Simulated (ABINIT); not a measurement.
## SbSe$_{2}$: positron calculation (part 1 of 2)

SbSe$_{2}$ (Fm-3m, 3 atoms in the cell), computed with Kohn-Sham DFT of a periodic cell, BLYP, JTH PAW PBE v2.0 sp, no spin polarisation (ABINIT 10.8.3).

The structure was made by swapping elements on the sites of another compound; it need not be a known phase.

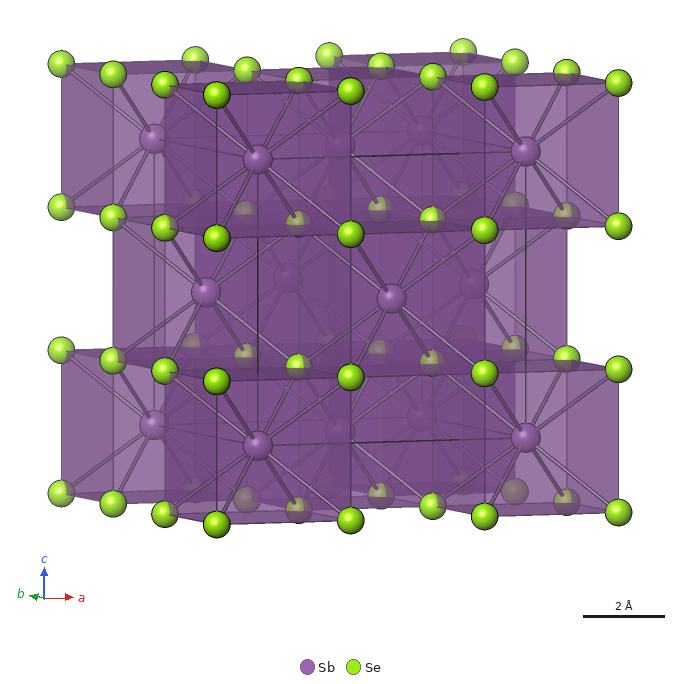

Fig. 1: The structure as given in the input (polyhedral view of the cell 4 times as large as that of the calculation, set on its symmetry axes, seen at an oblique angle; polyhedra are completed across the faces of the cell). An atom can appear more than once, as a periodic image.

## Input file
```
# Datasets
ndtset 2

# Pseudopotentials
pp_dirpath "./"
pseudos "Sb.GGA_PBE-JTH_sp.xml, Se.GGA_PBE-JTH.xml"

# Structure
acell 3*1.0
rprim
     0.0000000000     6.7470035490     6.7470035490
     6.7470035490     0.0000000000     6.7470035490
     6.7470035490     6.7470035490     0.0000000000
ntypat 2
znucl 51 34
natom 3
typat 1 2 2
xred
            0.0            0.0            0.0
            1/4            1/4            1/4
            3/4            3/4            3/4

# Plane-wave basis
ecut 11.0
pawecutdg 22.0

# Exchange and correlation
ixc -106131

# SCF cycle
nstep 80
nline 3

# Output
iomode 3
prteig 0
prtebands 0
prtwf 0

# Dataset 1: electrons
kptopt1 1
ngkpt1 5 5 5
nshiftk1 1
shiftk1 0.0 0.0 0.0
nband1 13
occopt1 3
tsmear1 0.05 eV
tolvrs1 1.0e-10
prtden1 1

# Dataset 2: positron in the electrons' density
positron2 1
ixcpositron2 1
getden2 1
kptopt2 0
nkpt2 1
kpt2 0.0 0.0 0.0
nband2 1
occopt2 2
occ2 1.0
posocc2 1.0
toldfe2 1.0e-7
nline2 10
nnsclo2 2
optforces2 0
optstress2 0
prtden2 0
```

Hardware: 1 thread of Arm Neoverse V1, 24 GiB of memory available, shared host.

Launched with:
```bash
abinit run.abi > log 2>&1
```

## Log
```
.Version 10.8.3 of ABINIT
 DATASET    1 : space group Fm -3 m (#225); Bravais cF (face-center cubic)
================================================================================
 Values of the parameters that define the memory need for DATASET  1.
     intxc =       0    ionmov =       0      iscf =      17    lmnmax =       8
     lnmax =       4     mgfft =      30  mpssoang =       2    mqgrid =    3001
     natom =       3  nloc_mem =       2    nspden =       1   nspinor =       1
    nsppol =       1      nsym =      48    n1xccc =       1    ntypat =       2
    occopt =       3   xclevel =       2
       mpw =        1082          nfft =       27000          nkpt =          10
 PAW method is used; the additional fine FFT grid is defined by:
   mgfftf=        45    nfftf =     91125
================================================================================
================================================================================

 DATASET    2 : space group Fm -3 m (#225); Bravais cF (face-center cubic)
================================================================================
 Values of the parameters that define the memory need for DATASET  2.
     intxc =       0    ionmov =       0      iscf =      17    lmnmax =       8
     lnmax =       4     mgfft =      30  mpssoang =       2    mqgrid =    3001
     natom =       3  nloc_mem =       2    nspden =       1   nspinor =       1
    nsppol =       1      nsym =      48    n1xccc =       1    ntypat =       2
    occopt =       2   xclevel =       2
       mpw =         534          nfft =       27000          nkpt =           1
 PAW method is used; the additional fine FFT grid is defined by:
   mgfftf=        45    nfftf =     91125
================================================================================
================================================================================

--------------------------------------------------------------------------------
------------- Echo of variables that govern the present computation ------------
--------------------------------------------------------------------------------
 -outvars: echo values of preprocessed input variables --------
            acell      1.0000000000E+00  1.0000000000E+00  1.0000000000E+00 Bohr
              amu      1.21753000E+02  7.89600000E+01
             ecut      1.10000000E+01 Hartree
           getden1          0
           getden2          1
              ixc     -106131
           jdtset        1    2
           kptopt1          1
           kptopt2          0
         kptrlatt        5    0    0      0    5    0      0    0    5
          kptrlen1     4.77085196E+01
          kptrlen2     3.00000000E+01
            natom           3
            nband1         13
            nband2          1
           ndtset           2
            ngfft          30      30      30
          ngfftdg          45      45      45
             nkpt1         10
             nkpt2          1
            nline1          3
            nline2         10
           nnsclo1          0
           nnsclo2          2
            nstep          80
             nsym          48
           ntypat           2
           occopt1          3
           occopt2          2
        optforces1          2
        optforces2          0
        optstress1          1
        optstress2          0
        pawecutdg      2.20000000E+01 Hartree
         positron1          0
         positron2          1
           prtden1          1
           prtden2          0
        prtebands           0
           prteig           0
            prtwf           0
            rprim      0.0000000000E+00  6.7470035490E+00  6.7470035490E+00
                       6.7470035490E+00  0.0000000000E+00  6.7470035490E+00
                       6.7470035490E+00  6.7470035490E+00  0.0000000000E+00
           shiftk1     0.00000000E+00  0.00000000E+00  0.00000000E+00
           shiftk2     5.00000000E-01  5.00000000E-01  5.00000000E-01
          spgroup         225
           toldfe1     0.00000000E+00 Hartree
           toldfe2     1.00000000E-07 Hartree
           tolvrs1     1.00000000E-10
           tolvrs2     0.00000000E+00
           tsmear1     1.83746611E-03 Hartree
           tsmear2     1.00000000E-02 Hartree
            typat      1  2  2
           useylm           1
           xangst      0.0000000000E+00  0.0000000000E+00  0.0000000000E+00
                       1.7851802588E+00  1.7851802588E+00  1.7851802588E+00
                       5.3555407764E+00  5.3555407764E+00  5.3555407764E+00
            xcart      0.0000000000E+00  0.0000000000E+00  0.0000000000E+00
                       3.3735017745E+00  3.3735017745E+00  3.3735017745E+00
                       1.0120505324E+01  1.0120505324E+01  1.0120505324E+01
             xred      0.0000000000E+00  0.0000000000E+00  0.0000000000E+00
                       2.5000000000E-01  2.5000000000E-01  2.5000000000E-01
                       7.5000000000E-01  7.5000000000E-01  7.5000000000E-01
            znucl       51.00000   34.00000

================================================================================

 chkinp: Checking input parameters for consistency, jdtset=   1.

 chkinp: Checking input parameters for consistency, jdtset=   2.

================================================================================
== DATASET  1 ==================================================================

--- !DatasetInfo
iteration_state: {dtset: 1, }
dimensions: {natom: 3, nkpt: 10, mband: 13, nsppol: 1, nspinor: 1, nspden: 1, mpw: 1082, }
cutoff_energies: {ecut:  11.0, pawecutdg:  22.0, }
electrons: {nelect:   1.70000000E+01, charge:   0.00000000E+00, occopt:   3.00000000E+00, tsmear:   1.83746611E-03, }
meta: {optdriver: 0, ionmov: 0, optcell: 0, iscf: 17, paral_kgb: 0, }
...

 Real(R)+Recip(G) space primitive vectors, cartesian coordinates (Bohr,Bohr^-1):
 R(1)=  0.0000000  6.7470035  6.7470035  G(1)= -0.0741070  0.0741070  0.0741070
 R(2)=  6.7470035  0.0000000  6.7470035  G(2)=  0.0741070 -0.0741070  0.0741070
 R(3)=  6.7470035  6.7470035  0.0000000  G(3)=  0.0741070  0.0741070 -0.0741070
 Unit cell volume ucvol=  6.1427496E+02 bohr^3
 Angles (23,13,12)=  6.00000000E+01  6.00000000E+01  6.00000000E+01 degrees

 Coarse grid specifications (used for wave-functions):

 getcut: wavevector=  0.0000  0.0000  0.0000  ngfft=  30  30  30
         ecut(hartree)=     11.000   => boxcut(ratio)=   2.10822

 Fine grid specifications (used for densities):

 getcut: wavevector=  0.0000  0.0000  0.0000  ngfft=  45  45  45
         ecut(hartree)=     22.000   => boxcut(ratio)=   2.18399

--- Pseudopotential description ------------------------------------------------
- pspini: atom type   1  psp file is ./Sb.GGA_PBE-JTH_sp.xml
 Pseudopotential format is: paw10
 basis_size (lnmax)=  4 (lmn_size=  8), orbitals=   0   0   1   1
 Spheres core radius: rc_sph= 2.30676011
 Shapefunction is SIN type: shapef(r)=[sin(pi*r/rshp)/(pi*r/rshp)]**2
 Radius for shape functions =  2.10122246
 Compensation charge density is not taken into account in XC energy/potential

- pspini: atom type   2  psp file is ./Se.GGA_PBE-JTH.xml
 Pseudopotential format is: paw10
 basis_size (lnmax)=  4 (lmn_size=  8), orbitals=   0   0   1   1
 Spheres core radius: rc_sph= 2.21132333
 Shapefunction is BESSEL type: shapef(r,l)=aa(1,l)*jl(q(1,l)*r)+aa(2,l)*jl(q(2,l)*r)
 Radius for shape functions =  2.00656599
 Compensation charge density is not taken into account in XC energy/potential

   4.22771686E+03                                ecore*ucvol(ha*bohr**3)
--------------------------------------------------------------------------------

================================================================================

--- !BeginCycle
iteration_state: {dtset: 1, }
solver: {iscf: 17, nstep: 80, nline: 3, wfoptalg: 10, }
tolerances: {tolvrs: 1.00E-10, }
...

     iter   Etot(hartree)      deltaE(h)  residm     nres2
 ETOT  1  -24.712163529918    -2.471E+01 1.572E-01 1.310E+00
 ETOT  2  -24.762064536152    -4.990E-02 1.205E-02 1.233E-01
 ETOT  3  -24.762004171046     6.037E-05 7.425E-03 3.617E-02
 ETOT  4  -24.762026615610    -2.244E-05 1.774E-03 5.422E-04
 ETOT  5  -24.762029958750    -3.343E-06 6.698E-04 1.134E-04
 ETOT  6  -24.762030446891    -4.881E-07 2.747E-04 1.677E-05
 ETOT  7  -24.762030395337     5.155E-08 2.886E-04 3.684E-06
 ETOT  8  -24.762030423991    -2.865E-08 1.919E-04 3.697E-07
 ETOT  9  -24.762030424943    -9.517E-10 1.916E-04 3.742E-08
 ETOT 10  -24.762030425108    -1.655E-10 1.246E-04 7.664E-10
 ETOT 11  -24.762030425126    -1.830E-11 1.208E-04 4.189E-10
 ETOT 12  -24.762030425124     1.947E-12 7.760E-05 6.000E-12

 At SCF step   12       nres2   =  6.00E-12 < tolvrs=  1.00E-10 =>converged.

 Cartesian components of stress tensor (hartree/bohr^3)
  sigma(1 1)=  2.84031487E-05  sigma(3 2)=  0.00000000E+00
  sigma(2 2)=  2.84031487E-05  sigma(3 1)=  0.00000000E+00
  sigma(3 3)=  2.84031487E-05  sigma(2 1)=  0.00000000E+00

--- !ResultsGS
iteration_state: {dtset: 1, }
comment   : Summary of ground state results
lattice_vectors:
- [  0.0000000,   6.7470035,   6.7470035, ]
- [  6.7470035,   0.0000000,   6.7470035, ]
- [  6.7470035,   6.7470035,   0.0000000, ]
lattice_lengths: [   9.54170,    9.54170,    9.54170, ]
lattice_angles: [ 60.000,  60.000,  60.000, ] # degrees, (23, 13, 12)
lattice_volume:   6.1427496E+02
convergence: {deltae:  1.947E-12, res2:  6.000E-12, residm:  7.760E-05, diffor: null, }
etotal    :  -2.47620304E+01
entropy   :   0.00000000E+00
fermie    :  -2.34371407E-01
cartesian_stress_tensor: # hartree/bohr^3
- [  2.84031487E-05,   0.00000000E+00,   0.00000000E+00, ]
- [  0.00000000E+00,   2.84031487E-05,   0.00000000E+00, ]
- [  0.00000000E+00,   0.00000000E+00,   2.84031487E-05, ]
pressure_GPa:  -8.3565E-01
xred      :
- [  0.0000E+00,   0.0000E+00,   0.0000E+00, Sb]
- [  2.5000E-01,   2.5000E-01,   2.5000E-01, Se]
- [  7.5000E-01,   7.5000E-01,   7.5000E-01, Se]
cartesian_forces: # hartree/bohr
- [  2.28643918E-30,  -1.03929054E-30,  -2.28643918E-30, ]
- [ -2.70215539E-30,   2.70215539E-30,  -7.27503375E-30, ]
- [  4.15716214E-31,  -1.66286486E-30,   9.56147293E-30, ]
force_length_stats: {min:   3.39642946E-30, max:   9.71389233E-30, mean:   7.10931647E-30, }
...

 Integrated electronic density in atomic spheres:
 ------------------------------------------------
 Atom  Sphere_radius  Integrated_density
    1        2.30676          2.13083685
    2        2.21132          3.82248579
    3        2.21132          3.82248579

================================================================================

 ----iterations are completed or convergence reached----

 Mean square residual over all n,k,spin=   91.203E-08; max=  77.601E-06
 reduced coordinates (array xred) for    3 atoms
       0.000000000000      0.000000000000      0.000000000000
       0.250000000000      0.250000000000      0.250000000000
       0.750000000000      0.750000000000      0.750000000000
 rms dE/dt=  4.1127E-29; max dE/dt=  6.7316E-29; dE/dt below (all hartree)
    1       0.000000000000      0.000000000000      0.000000000000
    2       0.000000000000      0.000000000000      0.000000000000
    3      -0.000000000000     -0.000000000000      0.000000000000

 cartesian coordinates (angstrom) at end:
    1      0.00000000000000     0.00000000000000     0.00000000000000
    2      1.78518025879514     1.78518025879514     1.78518025879514
    3      5.35554077638543     5.35554077638543     5.35554077638543
```

Cost: the ABINIT run behind this (3 atoms in its input) took 7 s (wall time) on one thread of Arm Neoverse V1. The machine was shared with other jobs, which can slow a run.
